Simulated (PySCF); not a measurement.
**CH$_{5}$NSi (SMILES [H]/N=C/[SiH3]): density, localisation and related maps**

```xyz
8

N     1.5799   -0.4422   -0.5575
C     0.7512    0.0709    0.2613
Si   -1.1045    0.0427   -0.1303
H     2.5416   -0.3558   -0.2050
H     1.0716    0.5405    1.2175
H    -1.8079   -0.8059    0.8815
H    -1.6509    1.4312   -0.0187
H    -1.3273   -0.4952   -1.5008
```

Geometry: PBE0-D3(BJ)/def2-SVP.

Theory: CAM-B3LYP/def2-SVPD, SCF density, gas phase in PySCF 2.14.0.

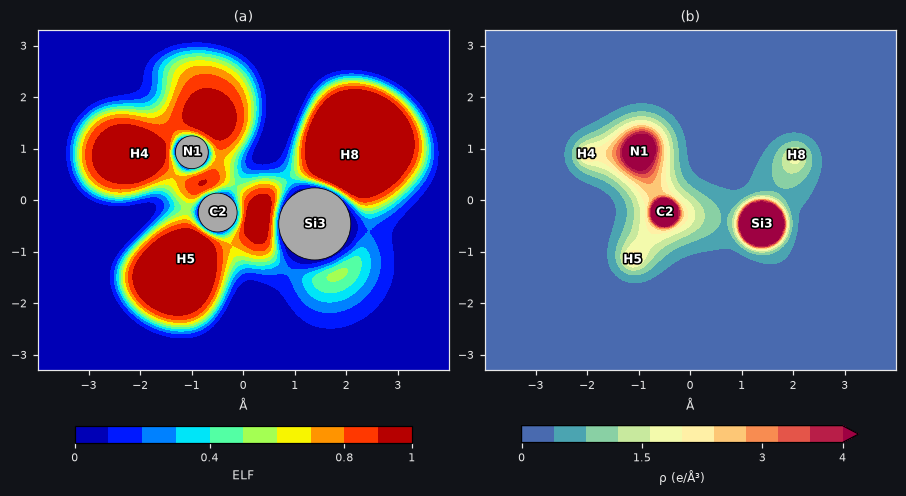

Figure 1. (a) electron localisation function; (b) electron density on the plane of atoms N1, C2 and H5. Grey discs cover the atomic cores in the ELF map.

> Interpret the plot.

Atoms in the plane: N, C, Si and H.
C–N (1.27 Å): ρ is about 2.8 e/Å³ halfway; the ELF peaks at about 0.90 between the atoms, as expected for localised, covalent bonding.
C–Si (1.90 Å): ρ at the midpoint is about 0.96 e/Å³; the ELF peaks at about 1 between the atoms, as expected for a shared electron pair.
N–H (1.03 Å): ρ is about 2.8 e/Å³ halfway; the ELF climbs to about 1 towards the hydrogen, as it does in any bond to H: an ordinary covalent bond to hydrogen.
C–H (1.11 Å): the density is about 1.9 e/Å³ at the midpoint; the ELF climbs to about 1 towards the hydrogen; an ordinary covalent bond to hydrogen.
Si–H (1.49 Å): the density is about 0.77 e/Å³ at the midpoint; the ELF climbs to about 1 towards the hydrogen.
The ELF also peaks beside N1, away from the bonds: lone-pair regions.

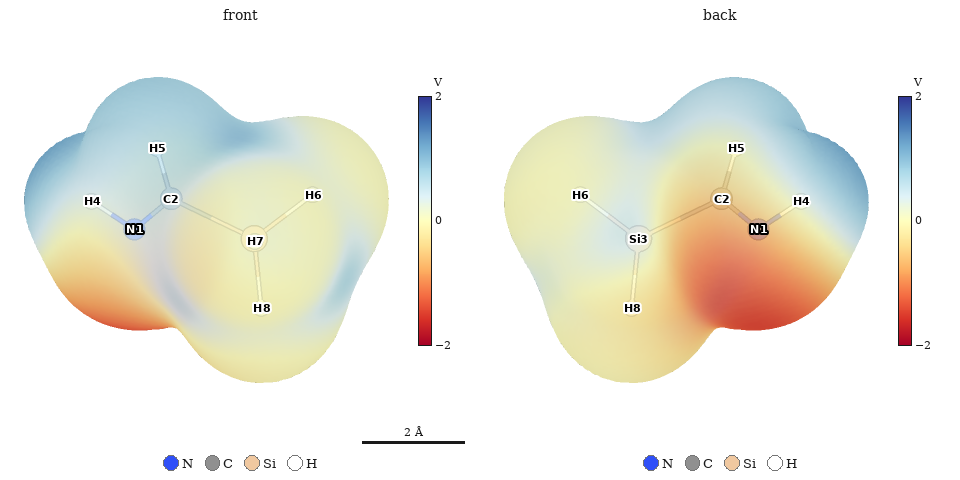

Figure 2. The electrostatic potential painted on the density surface at 0.001 e/bohr³, seen from the front and from behind; red is negative and blue positive.

> Describe the electrostatic potential map.

The most negative region (about −1.5 V) lies over N1, the most positive (about +1.2 V) over H4. N1 is a likely acceptor of a hydrogen bond.

Time and hardware: the TDDFT CAM-B3LYP/def2-SVPD run behind this (8 atoms in its input) needed 26 s (wall time) on one thread of Arm Neoverse N1, with a peak memory of 0.48 GiB. The host was shared with other jobs, which can slow a run.
